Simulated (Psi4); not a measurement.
C2F3N (charge +1): single-point calculation

System: C2F3N, charge +1, multiplicity 2.
Method: PBE/def2-SVP, UKS (Psi4 1.11).

The run did not end well. The geometry is that of the parent species in another charge or spin state. The geometry comes from this level: PBE0-D4/def2-TZVP.

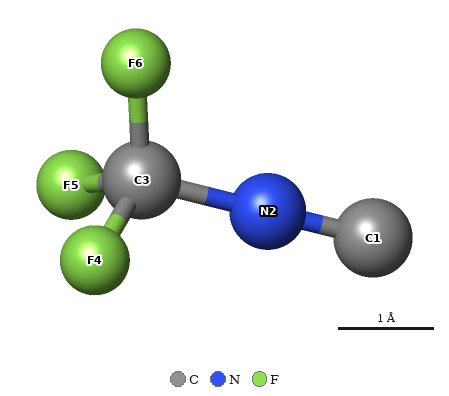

Fig. 1: The structure as given in the input (ball-and-stick view, seen at a tilt; atoms are numbered from 1 in the order of the input).

## Input (c2f3n.py)
```python
import psi4

psi4.set_memory('2200 MB')
psi4.set_num_threads(1)
psi4.core.set_output_file('output.dat', False)

mol = psi4.geometry("""
1 2
C      0.847870    -1.738560     0.906050
N      0.383970    -0.786810     0.410270
C     -0.172600     0.353950    -0.184440
F     -1.291150     0.037040    -0.816420
F      0.677790     0.873500    -1.054990
F     -0.445880     1.260880     0.739530
symmetry c1
no_reorient
no_com
""")

options = {'basis': 'def2-SVP', 'reference': 'uks', 'puream': True, 'e_convergence': 1e-09, 'd_convergence': 1e-08, 'scf_type': 'pk', 'dft_radial_points': 99, 'dft_spherical_points': 590, 'maxiter': 100}
psi4.set_options(options)

e_tot, wfn = psi4.energy("pbe", return_wfn=True)
print(f'total energy {e_tot:.8f} hartree = {e_tot * 27.211386:.5f} eV')
```

Launch command:
```bash
python c2f3n.py
```

## The program's output
```
=> Loading Basis Set <=

    Name: DEF2-SVP
    Role: ORBITAL
    Keyword: BASIS

         ---------------------------------------------------------
                                   SCF
                              UKS Reference
                        1 Threads,   2098 MiB Core
         ---------------------------------------------------------

  ==> Geometry <==

    Molecular point group: c1
    Full point group: C1

    Geometry (in Angstrom), charge = 1, multiplicity = 2:

       Center              X                  Y                   Z               Mass
    ------------   -----------------  -----------------  -----------------  -----------------
         C            0.847870000000    -1.738560000000     0.906050000000    12.000000000000
         N            0.383970000000    -0.786810000000     0.410270000000    14.003074004430
         C           -0.172600000000     0.353950000000    -0.184440000000    12.000000000000
         F           -1.291150000000     0.037040000000    -0.816420000000    18.998403162730
         F            0.677790000000     0.873500000000    -1.054990000000    18.998403162730
         F           -0.445880000000     1.260880000000     0.739530000000    18.998403162730

  Running in c1 symmetry.

  Rotational constants: A =      0.19151  B =      0.10589  C =      0.10589 [cm^-1]
  Rotational constants: A =   5741.43672  B =   3174.56593  C =   3174.49496 [MHz]
  Nuclear repulsion =  237.787180612646182

  Charge       = 1
  Multiplicity = 2
  Electrons    = 45
  Nalpha       = 23
  Nbeta        = 22

  ==> Algorithm <==

  SCF Algorithm Type is PK.
  DIIS enabled.
  MOM disabled.
  Fractional occupation disabled.
  Guess Type is SAD.
  Energy threshold   = 1.00e-09
  Density threshold  = 1.00e-08
  Integral threshold = 1.00e-12

  ==> Primary Basis <==

  Basis Set: DEF2-SVP
    Blend: DEF2-SVP
    Number of shells: 36
    Number of basis functions: 84
    Number of Cartesian functions: 90
    Spherical Harmonics?: true
    Max angular momentum: 2

  ==> DFT Potential <==

   => LibXC <=

    Version 7.1.2

   => Composite Functional: PBE <=

    PBE GGA Exchange-Correlation Functional

    Deriv               =              1
    GGA                 =           TRUE
    Meta                =          FALSE

    Exchange Hybrid     =          FALSE
    MP2 Hybrid          =          FALSE

   => Exchange Functionals <=

    1.0000     XC_GGA_X_PBE

   => Correlation Functionals <=

    1.0000     XC_GGA_C_PBE

   => LibXC Density Thresholds  <==

    XC_GGA_C_PBE:  1.00E-12
    XC_GGA_X_PBE:  1.00E-15

   => Molecular Quadrature <=

    Radial Scheme          =       TREUTLER
    Pruning Scheme         =           NONE
    Nuclear Scheme         =       TREUTLER

    Blocking Scheme        =         OCTREE
    BS radius alpha        =              1
    Pruning alpha          =              1
    Radial Points          =             99
    Spherical Points       =            590
    Total Points           =         331473
    Total Blocks           =           2454
    Max Points             =            256
    Max Functions          =             81
    Weights Tolerance      =       1.00E-15

  ==> Integral Setup <==

  Using in-core PK algorithm.
   Calculation information:
      Number of atoms:                   6
      Number of AO shells:              36
      Number of primitives:             72
      Number of atomic orbitals:        90
      Number of basis functions:        84

      Integral cutoff                 1.00e-12
      Number of threads:                 1

  Performing in-core PK
  Using 12748470 doubles for integral storage.
  We computed 204900 shell quartets total.
  Whereas there are 222111 unique shell quartets.

  ==> DiskJK: Disk-Based J/K Matrices <==

    J tasked:                  Yes
    K tasked:                   No
    wK tasked:                  No
    Memory [MiB]:              898
    Schwarz Cutoff:          1E-12

  Cached 100.0% of DFT collocation blocks in 0.659 [GiB].

  Minimum eigenvalue in the overlap matrix is 6.5055523384E-03.
  Reciprocal condition number of the overlap matrix is 1.5038518262E-03.
    Using symmetric orthogonalization.

  ==> Pre-Iterations <==

  SCF Guess: Superposition of Atomic Densities via on-the-fly atomic UHF (no occupation information).

   -------------------------
    Irrep   Nso     Nmo
   -------------------------
     A         84      84
   -------------------------
    Total      84      84
   -------------------------

  ==> Iterations <==

                        Total Energy        Delta E     RMS |[F,P]|

   @UKS iter SAD:  -429.49863588245512   -4.29499e+02   0.00000e+00
   @UKS iter   1:  -428.97745253958237    5.21183e-01   6.74726e-03 DIIS/ADIIS
   @UKS iter   2:  -427.97872511422713    9.98727e-01   1.85443e-02 DIIS/ADIIS
   @UKS iter   3:  -429.15352079033590   -1.17480e+00   4.38188e-03 DIIS/ADIIS
   @UKS iter   4:  -429.20043442733510   -4.69136e-02   2.77071e-03 DIIS/ADIIS
   @UKS iter   5:  -429.22568287246349   -2.52484e-02   1.51688e-03 DIIS/ADIIS
   @UKS iter   6:  -429.22847534452023   -2.79247e-03   9.80580e-04 DIIS/ADIIS
   @UKS iter   7:  -428.96984989904075    2.58625e-01   6.60621e-03 DIIS/ADIIS
   @UKS iter   8:  -429.23205871748041   -2.62209e-01   3.57104e-04 DIIS/ADIIS
   @UKS iter   9:  -428.96874387780394    2.63315e-01   6.58013e-03 DIIS/ADIIS
[... 81 lines of further cycles ...]
   @UKS iter  91:  -429.22882764704576   -2.72927e-01   9.28832e-04 DIIS/ADIIS
   @UKS iter  92:  -429.22925793292137   -4.30286e-04   8.73333e-04 DIIS/ADIIS
   @UKS iter  93:  -429.23051484765625   -1.25691e-03   6.95700e-04 DIIS/ADIIS
   @UKS iter  94:  -428.96429762704241    2.66217e-01   6.65082e-03 DIIS/ADIIS
   @UKS iter  95:  -428.96594550305031   -1.64788e-03   6.62364e-03 DIIS/ADIIS
   @UKS iter  96:  -428.96449574105714    1.44976e-03   6.65285e-03 DIIS/ADIIS
   @UKS iter  97:  -428.97237071673771   -7.87498e-03   6.49536e-03 DIIS/ADIIS
   @UKS iter  98:  -428.96443689458539    7.93382e-03   6.65230e-03 DIIS/ADIIS
   @UKS iter  99:  -428.96779230193312   -3.35541e-03   6.58845e-03 DIIS/ADIIS
   @UKS iter 100:  -428.96549327032210    2.29903e-03   6.63085e-03 DIIS/ADIIS

PsiException: Could not converge SCF iterations in 100 iterations.

  Failed to converge.
```

## Standard output
```
psi4.driver.p4util.exceptions.SCFConvergenceError: Could not converge SCF iterations in 100 iterations.
```

## What the run reported

| quantity | value |
| --- | --- |
| outcome | not converged |
| hardware | 1 thread of AMD EPYC (Zen 5), 32 GiB of memory available, shared host |
| wall time | 89 s |
| peak memory | 0.99 GiB |

## Diagnosis

The run did not converge: “psi4.driver.p4util.exceptions.SCFConvergenceError: Could not converge SCF iterations in 100 iterations.” Its last values are not results.
